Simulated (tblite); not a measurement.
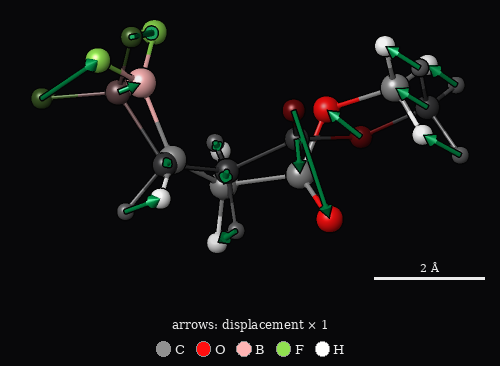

A relaxation of C$_{4}$H$_{6}$BF$_{2}$O$_{2}$ (multiplicity 2). The starting structure is drawn faded, the final one solid; green arrows show the displacements, at their true length. The two geometries are superimposed by the best rigid fit.

A ball-and-stick model, seen at a tilt.

Theory: tblite 0.8.0, GFN2-xTB geometry optimisation, gas phase. 

Question: What did the optimiser do to the structure, and how much energy did it gain?

Answer: An O atom moves most after the best rigid fit: 2.18 Å. Largest moves by element: O 2.18 Å, F 1.98 Å, H 0.96 Å, C 0.76 Å, B 0.46 Å. Among the contacts that change: B–F 1.456 → 1.330 Å, C–O 1.285 → 1.198 Å, B–C 1.581 → 1.514 Å, C–C 1.487 → 1.542 Å. Bond angles that change, for instance: O–C–C 124.4° → 109.8°, B–C–H 106.9° → 120.2°, C–C–B 114.4° → 123.8°. Groups turn about C–C by about 85°, C–O by about 80°. The energy falls by 56.7 kcal/mol in 165 geometry steps.

The GFN2-xTB geometry optimisation behind this (15 atoms in its input) took 1.1 s on one thread of Arm Neoverse V1, with a peak memory of 0.17 GiB. The host was shared with other jobs, which can slow a run.
